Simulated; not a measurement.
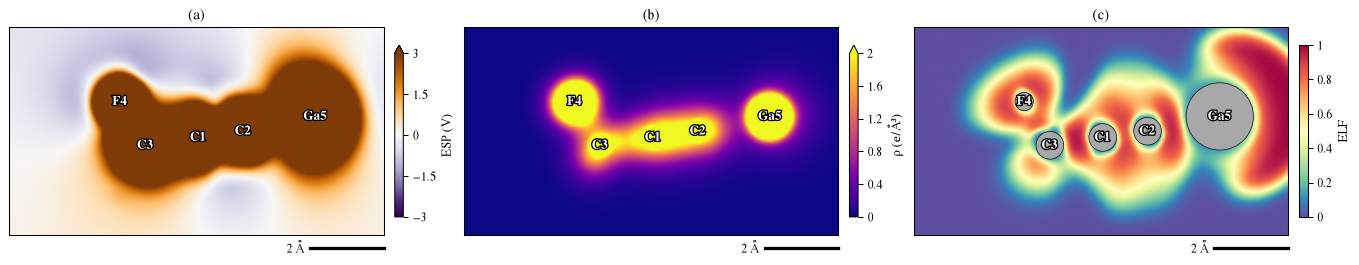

Figure. C3H2FGa. (a) molecular electrostatic potential; (b) electron density; (c) ELF on the plane of atoms C1, C3 and F4. Grey discs cover the atomic cores in the ELF map.

Geometry: r2SCAN-D4/def2-SVP.

These are results of isolated molecule in a Gaussian basis; Kohn-Sham density functional theory, functional PBE0, not measurements.

```tsv
atom	x (Å)	y (Å)	z (Å)
C	0.3660	-0.3007	0.0994
C	-0.4188	-0.8634	-0.6680
C	1.2936	0.3721	0.9976
F	1.4916	-0.3418	2.1641
Ga	-1.7100	-1.8678	-1.8307
H	2.2716	0.5071	0.4994
H	0.9051	1.3734	1.2614
```

### Interpret the plot.

- The plane passes through C, F and Ga nuclei.
- C–C (1.23 Å): ρ at the midpoint is about 2.7 e/Å³; the ELF peaks at about 0.85 between the atoms: a short, multiple covalent bond.
- C–F (1.38 Å): ρ is about 2.1 e/Å³ halfway, with its minimum of 1.7 e/Å³ about 0.5 Å from C; the ELF peaks at about 0.85 between the atoms (a shared but strongly polarised pair).
- C–Ga (2.01 Å): the density is about 0.69 e/Å³ at the midpoint; the ELF peaks at about 0.95 in the valence shell of C, 0.7 Å from its nucleus, and is about 0.45 at the midpoint.
- The ELF also peaks beside F4, away from the bonds: lone-pair regions.
- Outside the dense part of the molecule the potential is most negative (−1.1 V) near F4.

Timing: the run behind this (7 atoms in its input) took 12 s on 2 threads of Intel Xeon Platinum 8259CL (Skylake/Cascade Lake). Command: `dft run input.yaml --threads 2 --pin off --max-ram 4350MiB --events-out events.jsonl --progress --plain --runs-dir runs`. The host was shared with other jobs. The program was a development build.
